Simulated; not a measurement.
**A workflow on CH4F2OSi (SMILES C[Si](O)(F)F)**

Wanted: a series of 52 runs (PBE0/def2-SVP, UPBE0/def2-SVP, PBE/def2-SVP, UPBE/def2-SVP, B3LYP/def2-SVP, UB3LYP/def2-SVP, HF/def2-SVP, UHF/def2-SVP, and more) of CH4F2OSi and its partners. 

The calculation is run with an electronic-structure code.

## 1. The molecule

The species is CH4F2OSi (9 atoms), meant as a singlet with charge 0. SMILES: `C[Si](O)(F)F`. Geometry: relaxed at PBE0-D4/def2-TZVP. This is one conformer, not always the lowest. The run starts from this shape.

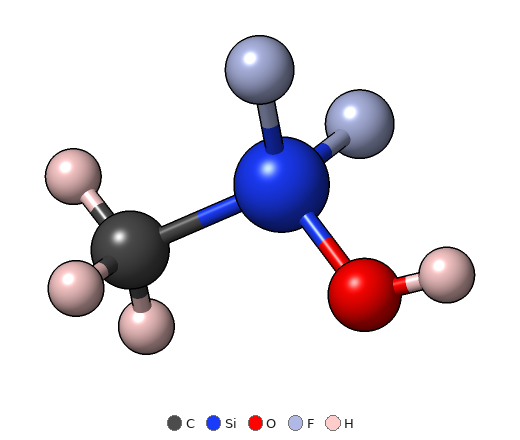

Viewed from a chosen angle; carbon dark grey, silicon blue, oxygen red, fluorine light blue, hydrogen pink.

## 2. A geometry optimisation at PBE0/def2-SVP (paw set gaussian, start density atoms) (run 1)

molecule.yaml

```yaml
crystal:
  periodic: [false, false, false]
  atoms:
    - {symbol: C, position_ang: [-1.189400, 0.338900, -0.162200]}
    - {symbol: Si, position_ang: [0.580100, -0.130700, -0.192500]}
    - {symbol: O, position_ang: [1.083400, -0.479900, 1.308000]}
    - {symbol: F, position_ang: [0.827400, -1.374000, -1.151900]}
    - {symbol: F, position_ang: [1.471900, 1.032700, -0.807900]}
    - {symbol: H, position_ang: [-1.795500, -0.480100, 0.229600]}
    - {symbol: H, position_ang: [-1.342100, 1.213300, 0.473300]}
    - {symbol: H, position_ang: [-1.540100, 0.577500, -1.168100]}
    - {symbol: H, position_ang: [1.992700, -0.743900, 1.454700]}
basis:
  gaussian:
    orbitals: def2-SVP
hamiltonian:
  xc: {name: PBE0}
relax: {}
```

Command:

```console
$ dft run molecule.yaml --threads 1 --pin off --max-ram 3480MiB --events-out events.jsonl --progress --plain --runs-dir runs
```

The log of the run:

```text
Warning: RAYON_NUM_THREADS=1 ignored (pool sized by the plan → 1); use --threads N
The last accepted step is kept in runs//last_step.txt (removed where the run ends without a failure and the disk answers)
[... 46 lines left out ...]
Total energy: -16444.68461298 eV, -604.3310129195 hartree
[... 9 lines left out ...]
Dipole moment:    -0.117331     0.000484     0.216678 e Å
```

It took 23 s on 1 thread of Arm Neoverse V2, shared host; peak memory 0.19 GiB.

Step by step:

| step | energy from the first frame kept (eV) | largest force (eV/Å) |
| --- | --- | --- |
| 1 | 0.0000 | 1.0264 |
| 2 | -0.0257 | 0.5657 |
| 3 | -0.0356 | 0.0536 |
| 4 | -0.0358 | 0.0543 |
| 5 | -0.0360 | 0.0053 |

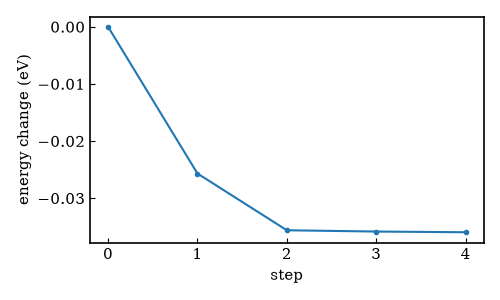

Energy along the run.

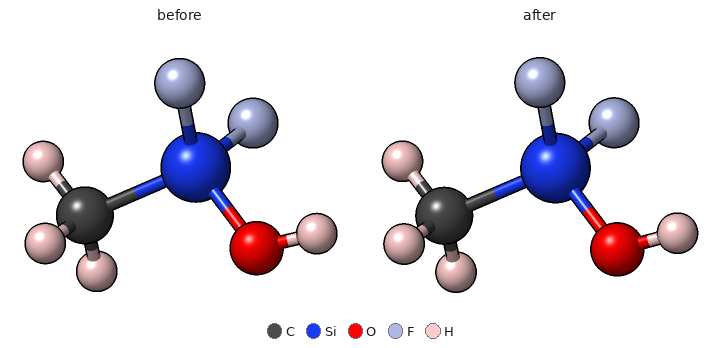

Before and after, at one scale.

After the run. Bond lengths: C1–Si2 1.835 Å, Si2–O3 1.637 Å, Si2–F4 1.616 Å, Si2–F5 1.616 Å, C1–H6 1.100 Å, C1–H7 1.100 Å, C1–H8 1.100 Å, O3–H9 0.962 Å. Some angles: C1–Si2–O3 110.3°, C1–Si2–F4 111.4°, C1–Si2–F5 111.4°, O3–Si2–F4 109.7°, O3–Si2–F5 109.7°, F4–Si2–F5 104.1°, Si2–C1–H6 110.5°, Si2–C1–H7 110.5°, Si2–C1–H8 110.5°, Si2–O3–H9 118.5°.

## 3. The doublet cation: a geometry optimisation at UPBE0/def2-SVP (paw set gaussian, start density atoms) (run 2)

job.yaml

```yaml
crystal:
  periodic: [false, false, false]
  atoms:
    - symbol: C
      position_ang: [-1.189400, 0.338900, -0.162200]
    - symbol: Si
      position_ang: [0.580100, -0.130700, -0.192500]
    - symbol: O
      position_ang: [1.083400, -0.479900, 1.308000]
    - symbol: F
      position_ang: [0.827400, -1.374000, -1.151900]
    - symbol: F
      position_ang: [1.471900, 1.032700, -0.807900]
    - symbol: H
      position_ang: [-1.795500, -0.480100, 0.229600]
    - symbol: H
      position_ang: [-1.342100, 1.213300, 0.473300]
    - symbol: H
      position_ang: [-1.540100, 0.577500, -1.168100]
    - symbol: H
      position_ang: [1.992700, -0.743900, 1.454700]
basis:
  gaussian: {orbitals: def2-SVP}
total_charge: 1
magnetization: {spin_polarized: true, initial_magnetization: 1}
hamiltonian: {xc: pbe0}
relax: {}
```

Command:

```console
$ dft run job.yaml --threads 1 --pin off --max-ram 3480MiB --events-out events.jsonl --progress --plain --runs-dir runs
```

The log of the run (excerpt; [...] marks lines left out):

```text
Warning: RAYON_NUM_THREADS=1 ignored (pool sized by the plan → 1); use --threads N
[... 1 set-up line as earlier in the session ...]
[... 121 lines left out ...]
Total energy: -16433.54868508 eV, -603.9217751172 hartree
[... 9 lines left out ...]
Dipole moment:    -0.531943     0.381876     0.634825 e Å
```

Run time: 1.9 min. Hardware: 1 thread of Arm Neoverse V2, shared host; peak memory 0.25 GiB.

Step by step:

| step | energy from the first frame kept (eV) | largest force (eV/Å) |
| --- | --- | --- |
| 1 | 0.0000 | 2.6618 |
| 2 | -0.3760 | 2.5112 |
| 3 | -0.6692 | 3.1259 |
| 4 | -0.9105 | 2.4601 |
| 5 | -1.0985 | 1.2173 |
| 6 | -1.1395 | 0.6849 |
| 7 | -1.1631 | 0.5283 |
| 8 | -1.1754 | 0.3757 |
| 9 | -1.1808 | 0.1894 |
| 10 | -1.1829 | 0.1516 |
| 11 | -1.1838 | 0.0899 |
| 12 | -1.1844 | 0.0356 |
| 13 | -1.1849 | 0.0481 |
| 14 | -1.1851 | 0.0423 |
| 15 | -1.1852 | 0.0481 |
| 16 | -1.1853 | 0.0275 |
| 17 | -1.1853 | 0.0044 |

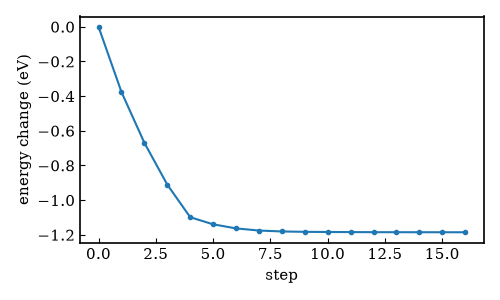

Energy along the run.

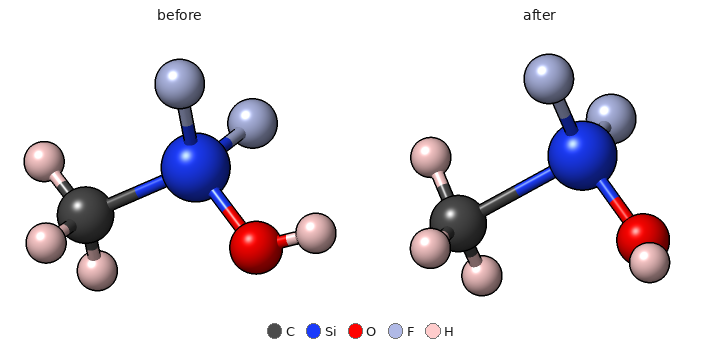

Before and after, at one scale.

After the run. Bond lengths: C1–Si2 2.099 Å, Si2–O3 1.594 Å, Si2–F4 1.570 Å, Si2–F5 1.574 Å, C1–H6 1.099 Å, C1–H7 1.097 Å, C1–H8 1.107 Å, O3–H9 0.970 Å. Some angles: C1–Si2–O3 100.6°, C1–Si2–F4 100.8°, C1–Si2–F5 101.8°, O3–Si2–F4 114.3°, O3–Si2–F5 120.0°, F4–Si2–F5 114.8°, Si2–C1–H6 101.5°, Si2–C1–H7 106.1°, Si2–C1–H8 88.9°, Si2–O3–H9 128.2°.

Runs 3 to 51 aren't shown in full; the table further down has their settings and results.

## 4. CH3: a single-point energy at U-r2SCAN/def2-SVP (paw set gaussian, start density atoms) (run 52)

run.yaml

```yaml
crystal:
  periodic: [false, false, false]
  atoms:
    - {symbol: C, position_ang: [-1.466827, 0.412414, -0.156845]}
    - {symbol: H, position_ang: [-1.718828, -0.565965, 0.253035]}
    - {symbol: H, position_ang: [-1.235058, 1.240858, 0.513002]}
    - {symbol: H, position_ang: [-1.446387, 0.562293, -1.236592]}
basis:
  gaussian: {orbitals: def2-SVP}
hamiltonian: {xc: r2scan}
magnetization: {spin_polarized: true, initial_magnetization: 1}
```

Command:

```console
$ dft run run.yaml --threads 1 --pin off --max-ram 3480MiB --events-out events.jsonl --progress --plain --runs-dir runs
```

The log of the run:

```text
Warning: RAYON_NUM_THREADS=1 ignored (pool sized by the plan → 1); use --threads N
Functional definition: r2SCAN
  name "r2SCAN"
  parameter k0 = 0.174
  parameter k1 = 0.065
  parameter a1 = 4.9479
  exchange = r2scan_x(k0 = k0, k1 = k1, a1 = a1)
  correlation = r2scan_c
332 factors; their error is unknown
mean field evaluation 1: about -1080.0750 eV, gradient 2.1e1 eV
mean field evaluation 2: about -1079.8703 eV, gradient 2.2e1 eV
mean field evaluation 4: about -1082.4941 eV, gradient 1.0e-1 eV
mean field evaluation 8: about -1082.4838 eV, gradient 8.2e-3 eV
mean field -1082.48377338 eV, -39.7805449379 hartree, gradient 7.2e-5 eV, S^2 0.755882; 0 other end points of the search recorded, 0 dependent functions left out
reference -1082.48377971 eV, -39.7805451706 hartree; 5, 4 occupied and 24, 25 virtual orbitals, 332 factors
Total energy: -1082.48377971 eV, -39.7805451706 hartree
```

Run time: 0.87 s. Hardware: 1 thread of Arm Neoverse V2, shared host.

## 5. The series

| run | level | broken bond | fragment atoms | partner | energy (Eh) | wall time |
| --- | --- | --- | --- | --- | --- | --- |
| 1 | PBE0/def2-SVP (paw set gaussian, start density atoms) | – | – | base | -604.331013 | 23 s |
| 2 | UPBE0/def2-SVP (paw set gaussian, start density atoms) | – | – | cation | -603.921775 | 1.9 min |
| 3 | UPBE0/def2-SVP (paw set gaussian, start density atoms) | – | – | anion | -604.268708 | 3.4 min |
| 4 | UPBE0/def2-SVP (paw set gaussian, start density atoms) | (5, 2) | (1, 2, 3, 4, 6, 7, 8, 9) | fragment | -504.531214 | 34 s |
| 5 | UPBE0/def2-SVP (paw set gaussian, start density atoms) | (7, 1) | (1, 2, 3, 4, 5, 6, 8, 9) | fragment | -603.660506 | 2.3 min |
| 6 | UPBE0/def2-SVP (paw set gaussian, start density atoms) | (2, 1) | (2, 3, 4, 5, 9) | fragment | -564.411917 | 1.8 min |
| 7 | UPBE0/def2-SVP (paw set gaussian, start density atoms) | (2, 1) | (1, 6, 7, 8) | fragment | -39.753246 | 2.9 s |
| 8 | PBE/def2-SVP (paw set gaussian, start density atoms) | – | – | base | -604.290605 | 1.9 s |
| 9 | UPBE/def2-SVP (paw set gaussian, start density atoms) | – | – | cation | -603.892650 | 3.9 s |
| 10 | UPBE/def2-SVP (paw set gaussian, start density atoms) | – | – | anion | -604.230429 | 4.5 s |
| 11 | UPBE/def2-SVP (paw set gaussian, start density atoms) | (5, 2) | (5) | fragment | -99.539757 | 0.28 s |
| 12 | UPBE/def2-SVP (paw set gaussian, start density atoms) | (5, 2) | (1, 2, 3, 4, 6, 7, 8, 9) | fragment | -504.494329 | 2.7 s |
| 13 | UPBE/def2-SVP (paw set gaussian, start density atoms) | (7, 1) | (7) | fragment | -0.498629 | 0.08 s |
| 14 | UPBE/def2-SVP (paw set gaussian, start density atoms) | (7, 1) | (1, 2, 3, 4, 5, 6, 8, 9) | fragment | -603.621321 | 3.6 s |
| 15 | UPBE/def2-SVP (paw set gaussian, start density atoms) | (2, 1) | (2, 3, 4, 5, 9) | fragment | -564.387068 | 1.6 s |
| 16 | UPBE/def2-SVP (paw set gaussian, start density atoms) | (2, 1) | (1, 6, 7, 8) | fragment | -39.740200 | 0.34 s |
| 17 | B3LYP/def2-SVP (paw set gaussian, start density atoms) | – | – | base | -604.788266 | 2.8 s |
| 18 | UB3LYP/def2-SVP (paw set gaussian, start density atoms) | – | – | cation | -604.380366 | 5.4 s |
| 19 | UB3LYP/def2-SVP (paw set gaussian, start density atoms) | – | – | anion | -604.725797 | 5.4 s |
| 20 | UB3LYP/def2-SVP (paw set gaussian, start density atoms) | (5, 2) | (5) | fragment | -99.640474 | 0.16 s |
| 21 | UB3LYP/def2-SVP (paw set gaussian, start density atoms) | (5, 2) | (1, 2, 3, 4, 6, 7, 8, 9) | fragment | -504.895054 | 3.9 s |
| 22 | UB3LYP/def2-SVP (paw set gaussian, start density atoms) | (7, 1) | (7) | fragment | -0.501259 | 0.08 s |
| 23 | UB3LYP/def2-SVP (paw set gaussian, start density atoms) | (7, 1) | (1, 2, 3, 4, 5, 6, 8, 9) | fragment | -604.115585 | 4.8 s |
| 24 | UB3LYP/def2-SVP (paw set gaussian, start density atoms) | (2, 1) | (2, 3, 4, 5, 9) | fragment | -564.817463 | 2.4 s |
| 25 | UB3LYP/def2-SVP (paw set gaussian, start density atoms) | (2, 1) | (1, 6, 7, 8) | fragment | -39.809409 | 0.4 s |
| 26 | HF/def2-SVP (paw set gaussian, start density atoms) | – | – | base | -602.728860 | 0.91 s |
| 27 | UHF/def2-SVP (paw set gaussian, start density atoms) | – | – | cation | -602.343738 | 1.6 s |
| 28 | UHF/def2-SVP (paw set gaussian, start density atoms) | – | – | anion | -602.641583 | 1.5 s |
| 29 | UHF/def2-SVP (paw set gaussian, start density atoms) | (5, 2) | (5) | fragment | -99.284051 | 0.06 s |
| 30 | UHF/def2-SVP (paw set gaussian, start density atoms) | (5, 2) | (1, 2, 3, 4, 6, 7, 8, 9) | fragment | -503.245275 | 0.99 s |
| 31 | UHF/def2-SVP (paw set gaussian, start density atoms) | (7, 1) | (7) | fragment | -0.499278 | 0.04 s |
| 32 | UHF/def2-SVP (paw set gaussian, start density atoms) | (7, 1) | (1, 2, 3, 4, 5, 6, 8, 9) | fragment | -602.097793 | 1.4 s |
| 33 | UHF/def2-SVP (paw set gaussian, start density atoms) | (2, 1) | (2, 3, 4, 5, 9) | fragment | -563.063829 | 0.55 s |
| 34 | UHF/def2-SVP (paw set gaussian, start density atoms) | (2, 1) | (1, 6, 7, 8) | fragment | -39.532768 | 0.1 s |
| 35 | MP2/def2-SVP (paw set gaussian, start density atoms) | – | – | base | -603.521364 | 1.2 s |
| 36 | UMP2/def2-SVP (paw set gaussian, start density atoms) | – | – | cation | -603.113158 | 1.9 s |
| 37 | UMP2/def2-SVP (paw set gaussian, start density atoms) | – | – | anion | -603.442455 | 1.9 s |
| 38 | UMP2/def2-SVP (paw set gaussian, start density atoms) | (5, 2) | (5) | fragment | -99.422431 | 0.08 s |
| 39 | UMP2/def2-SVP (paw set gaussian, start density atoms) | (5, 2) | (1, 2, 3, 4, 6, 7, 8, 9) | fragment | -503.839742 | 1.1 s |
| 40 | UHF/def2-SVP (paw set gaussian, start density atoms) | (7, 1) | (7) | fragment | -0.499278 | 0.06 s |
| 41 | UMP2/def2-SVP (paw set gaussian, start density atoms) | (7, 1) | (1, 2, 3, 4, 5, 6, 8, 9) | fragment | -602.854077 | 1.6 s |
| 42 | UMP2/def2-SVP (paw set gaussian, start density atoms) | (2, 1) | (2, 3, 4, 5, 9) | fragment | -563.694930 | 0.63 s |
| 43 | UMP2/def2-SVP (paw set gaussian, start density atoms) | (2, 1) | (1, 6, 7, 8) | fragment | -39.659382 | 0.1 s |
| 44 | r2SCAN/def2-SVP (paw set gaussian, start density atoms) | – | – | base | -604.601134 | 4.8 s |
| 45 | U-r2SCAN/def2-SVP (paw set gaussian, start density atoms) | – | – | cation | -604.199238 | 9.6 s |
| 46 | U-r2SCAN/def2-SVP (paw set gaussian, start density atoms) | – | – | anion | -604.540440 | 10 s |
| 47 | U-r2SCAN/def2-SVP (paw set gaussian, start density atoms) | (5, 2) | (5) | fragment | -99.598774 | 0.46 s |
| 48 | U-r2SCAN/def2-SVP (paw set gaussian, start density atoms) | (5, 2) | (1, 2, 3, 4, 6, 7, 8, 9) | fragment | -504.748682 | 6.9 s |
| 49 | U-r2SCAN/def2-SVP (paw set gaussian, start density atoms) | (7, 1) | (7) | fragment | -0.499209 | 0.3 s |
| 50 | U-r2SCAN/def2-SVP (paw set gaussian, start density atoms) | (7, 1) | (1, 2, 3, 4, 5, 6, 8, 9) | fragment | -603.934258 | 8.7 s |
| 51 | U-r2SCAN/def2-SVP (paw set gaussian, start density atoms) | (2, 1) | (2, 3, 4, 5, 9) | fragment | -564.660980 | 4.8 s |
| 52 | U-r2SCAN/def2-SVP (paw set gaussian, start density atoms) | (2, 1) | (1, 6, 7, 8) | fragment | -39.780545 | 0.87 s |

## 6. Outcome

| quantity | value |
| --- | --- |
| CH3, run 52: total energy | -39.78055 Eh |
| CH3, run 52: ⟨S²⟩ | 0.756 |
| adiabatic electron affinity (to the doublet anion, shapes relaxed at PBE0/def2-SVP, no zero-point term), B3LYP/def2-SVP | -1.700 eV |
| adiabatic electron affinity (to the doublet anion, shapes relaxed at PBE0/def2-SVP, no zero-point term), r2SCAN/def2-SVP | -1.652 eV |
| dissociation energy of the H7–C1 bond into doublet H and doublet CH3F2OSi (shapes relaxed at PBE0/def2-SVP, no zero-point term), PBE/def2-SVP | 4.644 eV |
| dissociation energy of the Si2–C1 bond into doublet SiHOF2 and doublet CH3 (shapes relaxed at PBE0/def2-SVP, no zero-point term), PBE/def2-SVP | 4.445 eV |
| dissociation energy of the F5–Si2 bond into doublet F and doublet CH4FOSi (shapes relaxed at PBE0/def2-SVP, no zero-point term), PBE/def2-SVP | 6.980 eV |
| dissociation energy of the Si2–C1 bond into doublet SiHOF2 and doublet CH3 (shapes relaxed at PBE0/def2-SVP, no zero-point term), B3LYP/def2-SVP | 4.392 eV |
| dissociation energy of the F5–Si2 bond into doublet F and doublet CH4FOSi (shapes relaxed at PBE0/def2-SVP, no zero-point term), B3LYP/def2-SVP | 6.877 eV |
| dissociation energy of the F5–Si2 bond into doublet F and doublet CH4FOSi (shapes relaxed at PBE0/def2-SVP, no zero-point term), HF/def2-SVP | 5.430 eV |

What this shows: At B3LYP/def2-SVP: the adiabatic electron affinity (to the doublet anion, shapes relaxed at PBE0/def2-SVP, no zero-point term) is −1.70 eV (−39 kcal/mol). A negative value puts this state of the anion above the relaxed parent: the electron is not bound at this level, and such a value depends on the basis. At r2SCAN/def2-SVP: the adiabatic electron affinity (to the doublet anion, shapes relaxed at PBE0/def2-SVP, no zero-point term) is −1.65 eV (−159 kJ/mol). At PBE/def2-SVP: the dissociation energy of the H7–C1 bond into doublet H and doublet CH3F2OSi (shapes relaxed at PBE0/def2-SVP, no zero-point term) is 4.64 eV (448 kJ/mol). At PBE/def2-SVP: the dissociation energy of the Si2–C1 bond into doublet SiHOF2 and doublet CH3 (shapes relaxed at PBE0/def2-SVP, no zero-point term) is 4.44 eV (429 kJ/mol). At PBE/def2-SVP: the dissociation energy of the F5–Si2 bond into doublet F and doublet CH4FOSi (shapes relaxed at PBE0/def2-SVP, no zero-point term) is 6.98 eV (673 kJ/mol). Totals of different functionals can't be ranked against each other. All runs together took 12 min, the longest 3.4 min.
